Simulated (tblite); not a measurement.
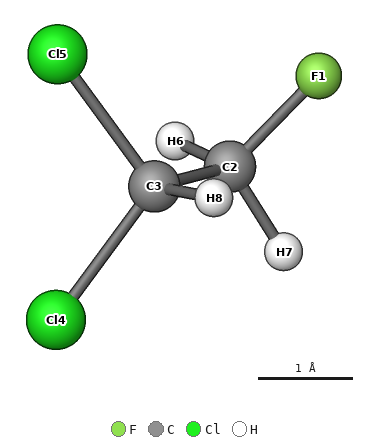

The starting structure (ball-and-stick view, seen at a tilt; atoms are numbered from 1 in the order of the input). Bond lengths as drawn: C–C 1.49 Å, C–Cl 1.78 Å, C–F 1.37 Å and C–H 1.09 to 1.11 Å.

## Geometry relaxation of C$_{2}$H$_{3}$Cl$_{2}$F (part 1 of 2)

- system: C$_{2}$H$_{3}$Cl$_{2}$F (1,1-dichloro-2-fluoroethane), SMILES FCC(Cl)Cl
- method: GFN2-xTB geometry optimisation, gas phase (tblite 0.8.0)

### Input file
```
{"job": {"kind": "relax", "xc": "GFN2-xTB", "basis": "xTB"}, "charge": 0, "multiplicity": 1}
F      1.566000     0.765800     0.524300
C      0.753400    -0.241700     0.064600
C     -0.667500     0.198500     0.031600
Cl    -1.765700    -1.163600    -0.302800
Cl    -0.918100     1.429200    -1.234800
H      1.130600    -0.573400    -0.897300
H      0.890600    -1.069700     0.784800
H     -0.971200     0.673700     0.980500
```

The first line tells a small driver script what to run in tblite; the rest is the geometry in Å.

Hardware: 1 CPU thread, shared host.

Command:
```bash
OMP_NUM_THREADS=1 python <driver script> task.json out
```

### Output
```
step      E/eV     max force
  0    -534.23054    1.319
  1    -534.25771    0.291
  2    -534.26125    0.222
  3    -534.26488    0.145
  4    -534.26593    0.103
  5    -534.26675    0.095
  6    -534.26716    0.073
  7    -534.26761    0.074
  8    -534.26797    0.058
  9    -534.26824    0.038
 10    -534.26837    0.028
 11    -534.26843    0.028
 12    -534.26850    0.022
 13    -534.26857    0.033
 14    -534.26867    0.036
 15    -534.26875    0.029
 16    -534.26880    0.018
 17    -534.26882    0.016
 18    -534.26883    0.019
 19    -534.26886    0.021
 20    -534.26891    0.032
 21    -534.26899    0.036
 22    -534.26908    0.034
 23    -534.26916    0.032
 24    -534.26923    0.027
 25    -534.26931    0.029
 26    -534.26939    0.027
 27    -534.26944    0.022
 28    -534.26948    0.018
 29    -534.26950    0.016
 30    -534.26952    0.017
 31    -534.26954    0.013
 32    -534.26955    0.008
```

### Trajectory as extended XYZ (Å, eV, eV/Å), 33 frames, from step=0 to step=32
```
8
Properties=species:S:1:pos:R:3:forces:R:3 step=0 energy=-534.23054
F     1.5660    0.7658    0.5243   -0.1850  -0.0190  -0.1850
C     0.7534   -0.2417    0.0646    0.9120  -0.6500   0.6970
C    -0.6675    0.1985    0.0316   -0.9330   0.5940   0.0950
Cl   -1.7657   -1.1636   -0.3028    0.2060  -0.0060   0.1320
Cl   -0.9181    1.4292   -1.2348    0.0400   0.0860  -0.0790
H     1.1306   -0.5734   -0.8973    0.0440   0.1240  -0.3560
H     0.8906   -1.0697    0.7848   -0.1640   0.1030  -0.0940
H    -0.9712    0.6737    0.9805    0.0790  -0.2320  -0.2100
8
Properties=species:S:1:pos:R:3:forces:R:3 step=1 energy=-534.25771
F     1.5634    0.7656    0.5217   -0.0570   0.0210  -0.0920
C     0.7664   -0.2510    0.0746    0.0730  -0.0770   0.0590
C    -0.6808    0.2070    0.0330   -0.0820   0.1210  -0.1250
Cl   -1.7627   -1.1637   -0.3009    0.1450  -0.0150   0.1210
Cl   -0.9175    1.4304   -1.2360    0.0410   0.0880  -0.0660
H     1.1313   -0.5716   -0.9024    0.0030   0.1240  -0.1540
H     0.8882   -1.0682    0.7834   -0.0710  -0.2060   0.1930
H    -0.9701    0.6703    0.9775   -0.0530  -0.0560   0.0630
8
Properties=species:S:1:pos:R:3:forces:R:3 step=2 energy=-534.26125
F     1.5623    0.7659    0.5200   -0.0300   0.0190  -0.0630
C     0.7685   -0.2529    0.0763   -0.0480  -0.0460  -0.0260
C    -0.6832    0.2096    0.0310    0.0500   0.0500  -0.0650
Cl   -1.7602   -1.1640   -0.2988    0.1170  -0.0250   0.1030
Cl   -0.9168    1.4319   -1.2371    0.0390   0.0840  -0.0630
H     1.1314   -0.5695   -0.9053   -0.0120   0.1130  -0.0740
H     0.8869   -1.0714    0.7865   -0.0640  -0.1540   0.1460
H    -0.9708    0.6692    0.9783   -0.0540  -0.0410   0.0430
8
Properties=species:S:1:pos:R:3:forces:R:3 step=3 energy=-534.26488
F     1.5603    0.7667    0.5166   -0.0120  -0.0220  -0.0270
C     0.7697   -0.2567    0.0776   -0.1160  -0.0070  -0.0510
C    -0.6843    0.2137    0.0279    0.1380  -0.0290   0.0320
Cl   -1.7544   -1.1650   -0.2939    0.0730  -0.0340   0.0650
Cl   -0.9150    1.4357   -1.2400    0.0400   0.0540  -0.0380
H     1.1311   -0.5643   -0.9100   -0.0290   0.0700   0.0240
H     0.8837   -1.0782    0.7929   -0.0590  -0.0110   0.0090
H    -0.9729    0.6668    0.9798   -0.0340  -0.0200  -0.0130
8
Properties=species:S:1:pos:R:3:forces:R:3 step=4 energy=-534.26593
F     1.5594    0.7665    0.5149   -0.0040  -0.0370  -0.0100
C     0.7686   -0.2582    0.0775   -0.0750   0.0100  -0.0330
C    -0.6830    0.2149    0.0274    0.0890  -0.0350   0.0390
Cl   -1.7512   -1.1658   -0.2912    0.0570  -0.0320   0.0480
Cl   -0.9137    1.4379   -1.2416    0.0420   0.0250  -0.0120
H     1.1306   -0.5614   -0.9114   -0.0330   0.0410   0.0380
H     0.8816   -1.0806    0.7951   -0.0550   0.0350  -0.0420
H    -0.9741    0.6656    0.9800   -0.0200  -0.0080  -0.0280
8
Properties=species:S:1:pos:R:3:forces:R:3 step=5 energy=-534.26675
F     1.5585    0.7656    0.5133    0.0110  -0.0330   0.0100
C     0.7668   -0.2593    0.0772   -0.0070   0.0240  -0.0040
C    -0.6806    0.2153    0.0276   -0.0050  -0.0170   0.0170
Cl   -1.7473   -1.1672   -0.2880    0.0430  -0.0300   0.0300
Cl   -0.9118    1.4401   -1.2431    0.0430  -0.0080   0.0170
H     1.1294   -0.5582   -0.9119   -0.0310   0.0060   0.0220
H     0.8787   -1.0817    0.7959   -0.0460   0.0500  -0.0670
H    -0.9755    0.6644    0.9796   -0.0070   0.0080  -0.0260
8
Properties=species:S:1:pos:R:3:forces:R:3 step=6 energy=-534.26716
F     1.5583    0.7646    0.5128    0.0240  -0.0170   0.0220
C     0.7657   -0.2593    0.0769    0.0210   0.0290   0.0060
C    -0.6796    0.2151    0.0280   -0.0500   0.0030  -0.0030
Cl   -1.7448   -1.1684   -0.2859    0.0320  -0.0320   0.0200
Cl   -0.9101    1.4409   -1.2434    0.0380  -0.0220   0.0260
H     1.1283   -0.5567   -0.9117   -0.0240  -0.0100  -0.0020
H     0.8765   -1.0814    0.7951   -0.0360   0.0320  -0.0550
H    -0.9763    0.6640    0.9790   -0.0040   0.0170  -0.0140
8
Properties=species:S:1:pos:R:3:forces:R:3 step=7 energy=-534.26761
F     1.5587    0.7632    0.5128    0.0350   0.0060   0.0320
C     0.7647   -0.2585    0.0765    0.0320   0.0290   0.0080
C    -0.6793    0.2149    0.0283   -0.0670   0.0240  -0.0190
Cl   -1.7414   -1.1704   -0.2833    0.0150  -0.0350   0.0070
Cl   -0.9074    1.4414   -1.2432    0.0250  -0.0260   0.0220
H     1.1266   -0.5552   -0.9116   -0.0150  -0.0210  -0.0300
H     0.8734   -1.0805    0.7932   -0.0210  -0.0030  -0.0260
H    -0.9773    0.6641    0.9781   -0.0050   0.0260   0.0050
8
Properties=species:S:1:pos:R:3:forces:R:3 step=8 energy=-534.26797
F     1.5598    0.7621    0.5135    0.0360   0.0170   0.0340
C     0.7641   -0.2572    0.0761    0.0240   0.0210   0.0040
C    -0.6799    0.2151    0.0284   -0.0450   0.0330  -0.0170
Cl   -1.7381   -1.1730   -0.2808    0.0010  -0.0350  -0.0030
Cl   -0.9047    1.4413   -1.2427    0.0060  -0.0190   0.0070
H     1.1248   -0.5543   -0.9119   -0.0080  -0.0190  -0.0400
H     0.8704   -1.0797    0.7909   -0.0060  -0.0280  -0.0010
H    -0.9782    0.6646    0.9774   -0.0090   0.0290   0.0170
8
Properties=species:S:1:pos:R:3:forces:R:3 step=9 energy=-534.26824
F     1.5613    0.7615    0.5146    0.0250   0.0120   0.0260
C     0.7641   -0.2559    0.0759    0.0090   0.0070  -0.0010
C    -0.6811    0.2158    0.0282   -0.0050   0.0280  -0.0030
Cl   -1.7356   -1.1756   -0.2790   -0.0050  -0.0260  -0.0090
Cl   -0.9024    1.4410   -1.2423   -0.0110  -0.0080  -0.0110
H     1.1232   -0.5539   -0.9129   -0.0050  -0.0070  -0.0290
H     0.8678   -1.0796    0.7891    0.0050  -0.0330   0.0090
H    -0.9792    0.6656    0.9772   -0.0130   0.0270   0.0180
8
Properties=species:S:1:pos:R:3:forces:R:3 step=10 energy=-534.26837
F     1.5624    0.7614    0.5156    0.0120  -0.0020   0.0150
C     0.7642   -0.2551    0.0758    0.0000  -0.0030   0.0000
C    -0.6817    0.2167    0.0281    0.0180   0.0140   0.0100
Cl   -1.7345   -1.1773   -0.2784   -0.0010  -0.0110  -0.0080
Cl   -0.9016    1.4406   -1.2423   -0.0200  -0.0020  -0.0190
H     1.1224   -0.5539   -0.9138   -0.0060   0.0050  -0.0100
H     0.8667   -1.0801    0.7884    0.0090  -0.0210   0.0040
H    -0.9799    0.6666    0.9774   -0.0120   0.0210   0.0100
8
Properties=species:S:1:pos:R:3:forces:R:3 step=11 energy=-534.26843
F     1.5632    0.7613    0.5164    0.0040  -0.0150   0.0080
C     0.7644   -0.2549    0.0758   -0.0030  -0.0070   0.0020
C    -0.6818    0.2174    0.0283    0.0210   0.0030   0.0140
Cl   -1.7340   -1.1783   -0.2783    0.0060   0.0030  -0.0050
Cl   -0.9017    1.4404   -1.2426   -0.0210  -0.0020  -0.0180
H     1.1219   -0.5538   -0.9144   -0.0070   0.0120   0.0040
H     0.8665   -1.0808    0.7881    0.0090  -0.0090  -0.0050
H    -0.9804    0.6674    0.9776   -0.0090   0.0150   0.0000
8
Properties=species:S:1:pos:R:3:forces:R:3 step=12 energy=-534.26850
F     1.5639    0.7610    0.5172   -0.0010  -0.0220   0.0030
C     0.7646   -0.2548    0.0759   -0.0030  -0.0070   0.0060
C    -0.6815    0.2181    0.0286    0.0110  -0.0060   0.0110
Cl   -1.7335   -1.1790   -0.2783    0.0140   0.0160   0.0000
Cl   -0.9022    1.4402   -1.2433   -0.0180  -0.0060  -0.0120
H     1.1214   -0.5535   -0.9150   -0.0060   0.0160   0.0130
H     0.8664   -1.0815    0.7878    0.0080   0.0000  -0.0110
H    -0.9810    0.6685    0.9779   -0.0050   0.0090  -0.0090
8
Properties=species:S:1:pos:R:3:forces:R:3 step=13 energy=-534.26857
F     1.5649    0.7601    0.5184   -0.0010  -0.0250   0.0010
C     0.7648   -0.2548    0.0761   -0.0030  -0.0040   0.0080
C    -0.6810    0.2188    0.0292   -0.0050  -0.0110   0.0030
Cl   -1.7325   -1.1796   -0.2782    0.0190   0.0260   0.0050
Cl   -0.9031    1.4397   -1.2443   -0.0140  -0.0120  -0.0030
H     1.1206   -0.5528   -0.9154   -0.0040   0.0170   0.0160
H     0.8665   -1.0825    0.7872    0.0060   0.0050  -0.0140
H    -0.9819    0.6700    0.9780    0.0010   0.0020  -0.0160
8
Properties=species:S:1:pos:R:3:forces:R:3 step=14 energy=-534.26867
F     1.5661    0.7584    0.5199    0.0010  -0.0190   0.0010
C     0.7648   -0.2548    0.0765   -0.0030   0.0010   0.0090
C    -0.6805    0.2196    0.0300   -0.0210  -0.0110  -0.0080
Cl   -1.7308   -1.1801   -0.2780    0.0180   0.0290   0.0100
Cl   -0.9044    1.4388   -1.2457   -0.0070  -0.0170   0.0060
H     1.1194   -0.5515   -0.9157    0.0010   0.0160   0.0130
H     0.8665   -1.0837    0.7861    0.0030   0.0050  -0.0130
H    -0.9831    0.6720    0.9778    0.0080  -0.0040  -0.0190
8
Properties=species:S:1:pos:R:3:forces:R:3 step=15 energy=-534.26875
F     1.5675    0.7565    0.5215    0.0030  -0.0080   0.0040
C     0.7647   -0.2547    0.0770   -0.0020   0.0040   0.0060
C    -0.6803    0.2202    0.0307   -0.0240  -0.0060  -0.0150
Cl   -1.7287   -1.1801   -0.2775    0.0080   0.0210   0.0120
Cl   -0.9058    1.4377   -1.2470   -0.0020  -0.0150   0.0090
H     1.1182   -0.5500   -0.9158    0.0050   0.0120   0.0050
H     0.8665   -1.0848    0.7847    0.0000  -0.0010  -0.0070
H    -0.9841    0.6739    0.9773    0.0120  -0.0070  -0.0150
8
Properties=species:S:1:pos:R:3:forces:R:3 step=16 energy=-534.26880
F     1.5683    0.7552    0.5225    0.0040   0.0010   0.0080
C     0.7646   -0.2545    0.0773   -0.0010   0.0040   0.0010
C    -0.6805    0.2204    0.0309   -0.0120   0.0000  -0.0130
Cl   -1.7274   -1.1797   -0.2770   -0.0050   0.0060   0.0110
Cl   -0.9066    1.4368   -1.2476    0.0000  -0.0090   0.0040
H     1.1176   -0.5488   -0.9157    0.0080   0.0090  -0.0010
H     0.8666   -1.0855    0.7838   -0.0030  -0.0050  -0.0020
H    -0.9845    0.6749    0.9768    0.0110  -0.0050  -0.0070
8
Properties=species:S:1:pos:R:3:forces:R:3 step=17 energy=-534.26882
F     1.5686    0.7548    0.5229    0.0010   0.0030   0.0090
C     0.7644   -0.2544    0.0774    0.0000   0.0020  -0.0020
C    -0.6807    0.2204    0.0307    0.0000   0.0020  -0.0070
Cl   -1.7271   -1.1795   -0.2767   -0.0120  -0.0040   0.0090
Cl   -0.9069    1.4363   -1.2477   -0.0010  -0.0030  -0.0020
H     1.1176   -0.5483   -0.9156    0.0080   0.0070  -0.0030
H     0.8665   -1.0857    0.7835   -0.0050  -0.0050  -0.0010
H    -0.9844    0.6751    0.9764    0.0080  -0.0020  -0.0020
```

The GFN2-xTB geometry optimisation behind this (8 atoms in its input) took 0.33 s of wall time on one thread of Arm Neoverse N1. The machine was shared with other jobs, which can slow a run.
